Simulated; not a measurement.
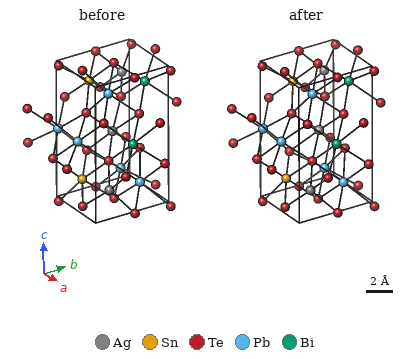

The structure of crystalline Ag₃Sn₂Bi₂Te₁₂Pb₅ (a generated structure, set up in P1) (coarse preliminary run) before (left) and after (right) a relaxation, at one scale.

The picture is a ball-and-stick view of the cell of the calculation (origin shifted), seen slightly off an axis.

Case: elements placed on the rock salt lattice with unlike neighbours, relaxed further on a centred mesh.

Method: DFT PBEsol, scalar-relativistic, plane waves, PAW.

The input:
```yaml
crystal:
  lattice:
    - [-6.3215451263, -6.311046636, 0.0473322732]
    - [-0.0071309482, 6.2708453111, 6.252445354]
    - [-6.3149038549, 6.3517376377, -6.3262067324]
  atoms:
    - { symbol: Ag, position: [0.5186330739, 0.0757070829, 0.0052133096] }
    - { symbol: Ag, position: [0.1554326683, 0.3117064817, 0.3312929325] }
    - { symbol: Ag, position: [0.7993974447, 0.6310900544, 0.6488970242] }
    - { symbol: Sn, position: [0.9759777127, 0.9938260009, 0.9929076929] }
    - { symbol: Sn, position: [0.837839793, 0.1629199987, 0.6654690298] }
    - { symbol: Te, position: [0.1661859025, 0.3274137649, 0.8361623664] }
    - { symbol: Te, position: [0.679445913, 0.3383205618, 0.8235704498] }
    - { symbol: Te, position: [0.4987749987, 0.496543217, 0.4984398807] }
    - { symbol: Te, position: [0.992937676, 0.5173381997, 0.5234441321] }
    - { symbol: Te, position: [0.304715475, 0.6084917473, 0.1919252654] }
    - { symbol: Te, position: [0.8374174866, 0.6658763526, 0.1706897544] }
    - { symbol: Te, position: [0.2313305794, 0.8614883974, 0.8647872425] }
    - { symbol: Te, position: [0.7067680682, 0.815588379, 0.8053876503] }
    - { symbol: Te, position: [0.5104616807, 0.0027253026, 0.5071351774] }
    - { symbol: Te, position: [0.010137537, 0.0301649241, 0.4838385069] }
    - { symbol: Te, position: [0.3291771997, 0.1654991384, 0.1701538065] }
    - { symbol: Te, position: [0.8054519326, 0.1479532043, 0.1486384387] }
    - { symbol: Pb, position: [0.3279961883, 0.1628676961, 0.6654812708] }
    - { symbol: Pb, position: [0.5049177839, 0.5010967908, 0.9949525701] }
    - { symbol: Pb, position: [0.0039766673, 0.504958673, 0.9990703518] }
    - { symbol: Pb, position: [0.6607457004, 0.8328237976, 0.3300364309] }
    - { symbol: Pb, position: [0.171623969, 0.8264062631, 0.334489971] }
    - { symbol: Bi, position: [0.6407424299, 0.3328067505, 0.3274431357] }
    - { symbol: Bi, position: [0.3173125805, 0.6706375663, 0.674386864] }
  symmetry: { detect: false }
basis:
  ecutwfc: 420
kpoints:
  mp_grid: { grid: [3, 3, 2] }
hamiltonian:
  xc: pbesol
scf:
  occupations: { method: gaussian, width: 0.1 }
  lower_state_search: "off"
output:
  forces: true
  stress: true
  eigenvalues: true
relax:
  adjacent_minimum: "off"
  f_tol: 0.04
  max_steps: 25
  cell: { stress_tol: 0.3 }
```

Run as
```bash
dft run input.yaml --threads 4 --pin off --max-ram 9216MiB --backend cpu --events-out ev --progress --plain --runs-dir out
```

Summarise the run.

Answer. The largest move relative to the cell is that of Ag2, 0.25 Å along [2 3 1]. By element the largest moves are Ag 0.25 Å, Te 0.16 Å, Pb 0.09 Å, Sn 0.08 Å, Bi 0.04 Å. The volume changes by +0.4 %, with a 8.933 → 8.966 Å (+0.4 %), b 8.855 → 8.919 Å (+0.7 %), c 10.966 → 10.946 Å (−0.2 %), α 89.8° → 90.0°, β 90.3° → 90.1°, γ 119.7° → 120.3°. Near-neighbour distances that change, for instance: Ag2–Te17 3.369 → 3.712 Å, Ag2–Te8 3.230 → 3.087 Å, Ag2–Te16 3.040 → 3.156 Å, Ag3–Te7 2.961 → 2.871 Å. Bond angles that change, for instance: Pb20–Te17–Pb21 170.0° → 162.1°, Pb18–Te12–Pb20 157.5° → 165.0°, Ag1–Te12–Pb20 110.2° → 103.6°. The space group stays P1 (No. 1). After 5 accepted moves (6 points after the start) the energy has fallen by 30.6 meV per cell of the calculation. The largest force component goes from 0.065 to 0.023 eV/Å. The pressure goes from −0.01 to −0.03 GPa. The SCF was repeated once at an unchanged geometry on a basis and grid sized afresh for the cell, which shifted the energy by 0.5 meV per cell of the calculation at most.

Run time: the PBEsol cell relaxation behind this (24 atoms in its input) took 5.3 min of wall time on 4 threads of Intel Xeon Platinum 8488C (Sapphire Rapids), with a peak memory of 4.1 GiB. The host was shared with other jobs. The program was a development build.
